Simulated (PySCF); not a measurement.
C₂H₁₁B₅ (nido-B5H9 (vinyl for H, site b on B))

| atom | x (Å) | y (Å) | z (Å) |
| --- | --- | --- | --- |
| B | -1.0157 | 0.8712 | 0.9841 |
| B | 0.4884 | 1.5061 | 0.5096 |
| B | -0.1912 | 0.2708 | -0.4855 |
| B | 0.5453 | -0.1343 | -1.9471 |
| B | 1.5670 | 0.4598 | -0.2890 |
| H | -0.5857 | 0.7476 | 2.0863 |
| H | 0.7467 | 2.5764 | 0.8880 |
| C | -1.0290 | -0.8960 | 0.2811 |
| C | -0.5862 | -1.7540 | 1.2126 |
| H | -1.9570 | -1.1745 | -0.2104 |
| H | 0.3321 | -1.5788 | 1.7492 |
| H | -1.1126 | -2.6626 | 1.4658 |
| H | 0.3253 | -1.2309 | -2.3158 |
| H | 2.0411 | -0.4063 | 0.3685 |
| H | -2.1451 | 1.1924 | 0.9344 |
| H | 2.3924 | 1.0239 | -0.9166 |
| H | 0.9477 | 0.5997 | -2.7680 |
| H | -0.7635 | 0.5894 | -1.5471 |

Geometry: GFN2-xTB.

Computed with BP86/pcSseg-1, SCF density, gas phase, non-relativistic in PySCF 2.14.0.

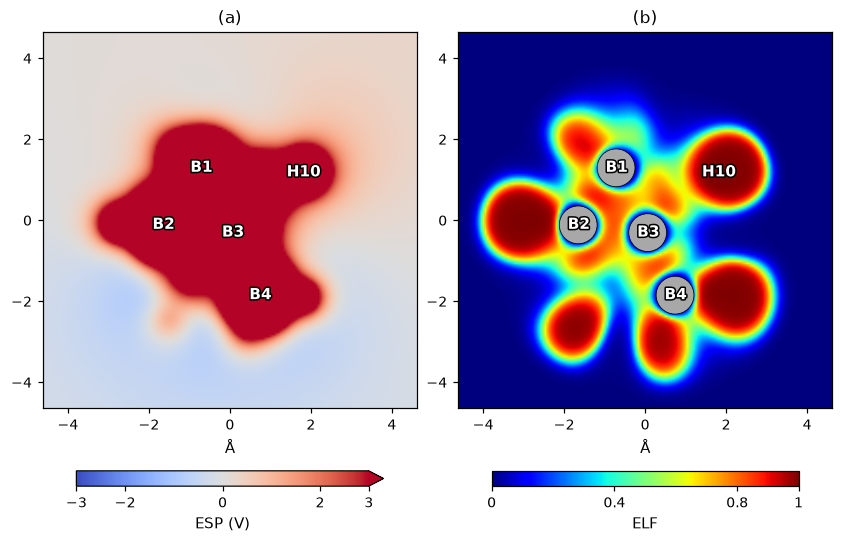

Figure 1. (a) electrostatic potential; (b) ELF on the plane of atoms B2, B3 and B4. Grey discs cover the atomic cores in the ELF map.

**Read the bonding off the picture.**

Atoms in the plane: B and H.
B–B (1.69 Å): the ELF peaks at about 0.80 between the atoms; a shared electron pair.
B–B (1.79 Å): the ELF peaks at about 0.75 between the atoms; a covalent bond.
In this plane, outside the dense part of the molecule, the potential is most negative (−0.8 V) near H16, which lies off the plane.

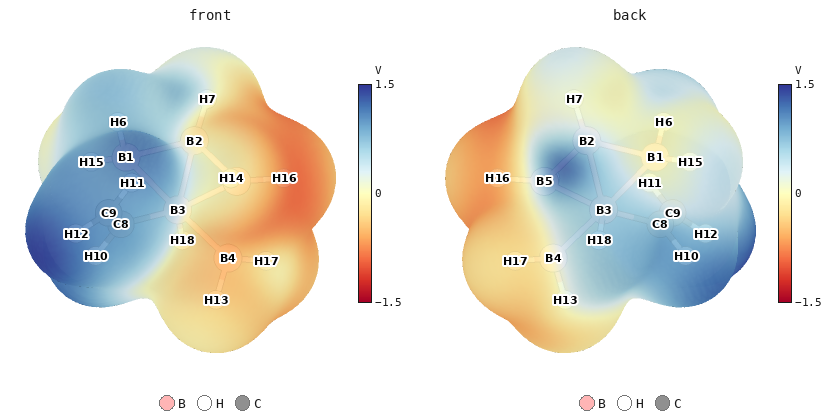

Figure 2. The molecular electrostatic potential painted on the density surface at 0.002 e/bohr³, seen from the front and from behind; red is negative and blue positive.

**Where is the surface potential most negative and most positive?**

The most negative region (about −0.9 V, or −21 kcal/mol for a unit charge) lies over H16, the most positive (about +1.4 V, or +32 kcal/mol for a unit charge) over H12.

**What dipole moment does the calculation give?**

Its dipole moment is 3.45 D.

The BP86/pcSseg-1 NMR shielding run behind this (18 atoms in its input) took 44 s (wall time) on one thread of Arm Neoverse V1, with a peak memory of 0.67 GiB. The host was shared with other jobs.
